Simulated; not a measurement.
# LiCd2Pt: a trial structure relaxed, part 2 of 2

Aim: relax LiCd2Pt from this start, CaFeO2 type (P4/mmm, No. 123), and see where it ends.

DFT PBE, scalar-relativistic, plane waves, PAW. The steps go on from the part before.

### 4 The relaxation

The input, input.yaml:

```yaml
crystal:
  lattice:
    - [5.2758897392, 0.0, 0.0]
    - [0.0, 5.2758897392, 0.0]
    - [0.0, 0.0, 2.9596552306]
  atoms:
    - { symbol: Li, position: [0.5, 0.5, 0.5] }
    - { symbol: Cd, position: [0.5, 0.0, 0.0] }
    - { symbol: Cd, position: [0.0, 0.5, 0.0] }
    - { symbol: Pt, position: [0.0, 0.0, 0.0] }
basis:
  ecutwfc: 420
kpoints:
  mp_grid: { grid: [10, 10, 16] }
hamiltonian:
  xc: pbe
scf:
  occupations: { method: gaussian, width: 0.1 }
output:
  forces: true
  stress: true
  eigenvalues: true
  write_density: true
  write_potential: true
  elf: true
  volumetric_format: npy
relax:
  adjacent_minimum: "off"
  f_tol: 0.01
  max_steps: 80
  cell: { stress_tol: 0.05 }
```

Launch:

```sh
> dft run input.yaml --threads 1 --pin off --max-ram 2560MiB --backend cpu --events-out ev --progress --plain --runs-dir out
```

The program printed, cut to the lines that bear on the results:

```text
Warning: RAYON_NUM_THREADS=1 ignored (pool sized by the plan → 1); use --threads N
[...]
Pseudopotentials: kind: paw
Pseudopotential: Li, paw, valence charge 3, recommended cutoff 420 eV (normal), Li.paw
Pseudopotential: Cd, paw, valence charge 20, recommended cutoff 420 eV (normal), Cd.paw
Pseudopotential: Pt, paw, valence charge 18, recommended cutoff 420 eV (normal), Pt.paw
Functional definition: PBE
[...]
Crystal: 4 atoms, lattice volume = 82.382 Å³
Basis set: ecut = 420 eV, 1625 PW (Γ), exchange–correlation on 72×72×40 points (8 copies of the dense FFT grid, shifted against one another)
Bands: 37, of which v1, the nominal top of the filled ones, is band 31 counted from 1 (30 counted from 0)
Symmetry: 16 space group operations
Space group: P4/mmm (ITA 123), of the structure as read, at distance tolerance 4.4e-5 Å
k-points: 189 of 1600
[...]
  atom   2  Cd     0.00000000    -0.00000000     0.00000000
  atom   3  Cd     0.00000000     0.00000000     0.00000000
  atom   4  Pt    -0.00000000    -0.00000000     0.00000000
[...]
--- Stress (GPa, compression-positive) ---
       -0.034886       0.000000       0.000000
        0.000000      -0.034886       0.000000
        0.000000       0.000000      -0.032647
  P = ⅓ Tr σ = -0.0341 GPa (-0.341 kbar)
--- Band table (eV; the first three rows and the last of 189) ---
[...]
--- Relaxed structure (3 steps of the walk, 3 accepted, 1 SCFs on fresh bases) ---
  F+E_penalty+E_count = -29236.87221205 eV   max|allowed force component| = 6.567e-29 eV/Å   (the final SCF, on the basis selected at the relaxed cell)
  cell:  # Å, volume = 82.0349 Å³
    - [5.285070587284405, 0.0, 0.0]
    - [0.0, 5.285070587284405, 0.0]
    - [0.0, 0.0, 2.936952565562001]
  atoms:
    - { symbol: Li, position: [0.5, 0.5, 0.5] }
    - { symbol: Cd, position: [0.5, -3.4534767287438115e-38, 0.0] }
    - { symbol: Cd, position: [-6.205117864226784e-37, 0.5, 0.0] }
    - { symbol: Pt, position: [4.57864172746357e-37, 1.0806040086714507e-37, 0.0] }
```

Wall time 2.3 min (1 thread of Arm Neoverse V1, shared host); peak memory 0.66 GiB.

Step by step:

```csv
step,energy from step 1 (eV/cell),largest force component (eV/Å),pressure (GPa),volume (Å³)
1,0.0000,0.0000,-0.12,82.38
2,-0.0016,0.0000,0.12,81.76
3,-0.0018,0.0000,-0.03,82.03
4,-0.0017,0.0000,-0.03,82.03
```

Step 1 is the start. Step 4 repeats the geometry before it on a plane-wave basis chosen anew for that cell, so its energy need not be comparable with the rows above.

|  | before | after | change |
| --- | --- | --- | --- |
| a (Å) | 5.276 | 5.285 | +0.2 % |
| b (Å) | 5.276 | 5.285 | +0.2 % |
| c (Å) | 2.960 | 2.937 | -0.8 % |
| volume (Å³/atom) | 20.60 | 20.51 | -0.4 % |
| shortest distance (Å) | 2.638 | 2.643 | +0.2 % |
| space group (0.01 Å) | P4/mmm | P4/mmm | same |

The run keeps the 16 symmetry operations of the start, so it could not have lowered the symmetry.

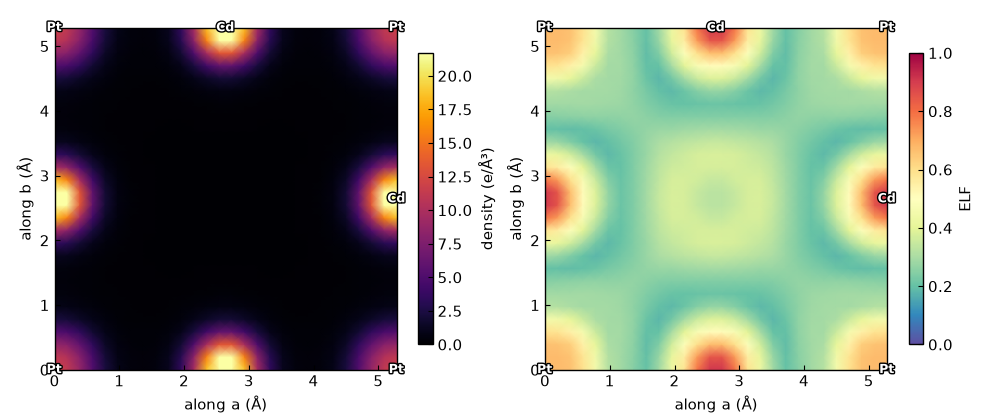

Density (left) and ELF (right) in a lattice plane of the grid's cell (edges 5.29 and 5.29 Å, at 0.000 of the third edge), which holds Cd and Pt. Only atoms in the plane are labelled; the density scale stops at 21.70 e/Å³. Both are smooth fields of the valence electrons: close to the nuclei they are not physical.

### 5 Variant: mp_grid.grid [3, 3, 5], accuracy high, ecutwfc left out

The input, input.yaml:

```yaml
crystal:
  lattice:
    - [5.2850705873, 0.0, 0.0]
    - [0.0, 5.2850705873, 0.0]
    - [0.0, 0.0, 2.9369525656]
  atoms:
    - { symbol: Li, position: [0.5, 0.5, 0.5] }
    - { symbol: Cd, position: [0.5, 0.0, 0.0] }
    - { symbol: Cd, position: [0.0, 0.5, 0.0] }
    - { symbol: Pt, position: [0.0, 0.0, 0.0] }
kpoints:
  mp_grid: { grid: [3, 3, 5] }
hamiltonian:
  xc: pbe
scf:
  occupations: { method: gaussian, width: 0.1 }
output:
  forces: true
  eigenvalues: true
  stress: true
accuracy: high
```

Launch:

```sh
> dft run input.yaml --threads 1 --pin off --max-ram 2560MiB --backend cpu --events-out ev --progress --plain --runs-dir out
```

The program printed, cut to the lines that bear on the results:

```text
Warning: RAYON_NUM_THREADS=1 ignored (pool sized by the plan → 1); use --threads N
[...]
[... 5 set-up lines as earlier in the session ...]
[...]
Crystal: 4 atoms, lattice volume = 82.035 Å³
Basis set: ecut = 420 eV, 1617 PW (Γ), exchange–correlation on 90×90×48 points (8 copies of the dense FFT grid, shifted against one another)
Bands: 37, of which v1, the nominal top of the filled ones, is band 31 counted from 1 (30 counted from 0)
[... 1 set-up line as earlier in the session ...]
Space group: P4/mmm (ITA 123), of the structure as read, at distance tolerance 4.3e-5 Å
k-points: 9 of 45
[...]
SCF iter   1: F=—  HF=-29236.890910 eV  |F-HF|=—  |Δ(HF+E_count)|=         —  Δρ=3.41e-3  dr2=9.80e-3  ethr=1.77e-3  ⟨swp⟩=6.6  Hψ=1236  notcnv=0  defer=2
[...]
SCF iter   9: F=-29236.889254 eV  HF=-29236.889254 eV  |F-HF|=1.09e-11  |Δ(HF+E_count)|=  7.28e-11  Δρ=1.38e-7  dr2=2.15e-11  ethr=1.00e-12  ⟨swp⟩=4.0  Hψ=1062  notcnv=0
[...]
SCF converged after 9 iterations
Free energy (F): -29236.889254 eV
[...]
E sigma→0 (E₀):  -29236.883252 eV
Entropy (-TS):   -0.012004 eV (-3.001 meV/atom)
Fermi energy:    11.718677 eV
[...]
--- Forces (eV/Å), atoms counted from 1 ---
  atom   1  Li     0.00000000     0.00000000     0.00000000
  atom   2  Cd     0.00000000     0.00000000     0.00000000
  atom   3  Cd     0.00000000     0.00000000     0.00000000
  atom   4  Pt    -0.00000000     0.00000000     0.00000000
[...]
--- Stress (GPa, compression-positive) ---
       -0.030215       0.000000       0.000000
        0.000000      -0.030215       0.000000
        0.000000       0.000000      -0.550996
  P = ⅓ Tr σ = -0.2038 GPa (-2.038 kbar)
--- Band table (eV; the first three rows and the last of 9) ---
[...]
```

It took 2.4 s on 1 thread of Arm Neoverse V1, shared host; peak memory 0.34 GiB.

| run | ending | energy change | pressure (GPa) | gap (eV) | force (eV/Å) | cycles | time |
| --- | --- | --- | --- | --- | --- | --- | --- |
| step 4 | converged | 0 | 0.0 | 0.00 | 0.00 | - | 2.3 min |
| variant | converged | -4.3 meV/atom | -0.2 | 0.00 | 0.00 | 9 | 2.4 s |

Changing the k-point mesh and accuracy level moves the energy by -4.3 meV/atom. These settings are too coarse to quote as the system's properties.

### 6 Results

The summary covers parts 1 to 2. Changes of volume or cell count from the first structure of part 1.

Formation energies count from the elements, computed with the same settings in runs not shown here.

```
                          quantity                                                                      value
                              cell  a = 5.285 Å, b = 5.285 Å, c = 2.937 Å, α = 90.00°, β = 90.00°, γ = 90.00°
                       space group                                                           P4/mmm (No. 123)
                            volume                                                              20.51 Å³/atom
                   gap on the mesh                                                               none (metal)
formation energy from the elements                                                             -0.065 eV/atom
```

What this shows: The space group stayed P4/mmm, and from the first guess the volume went from 16.64 to 20.51 Å³/atom. With -0.07 eV/atom it lies under the elements, which doesn't yet make it stable against other compounds of them. Spin-orbit coupling is left out for Pt.
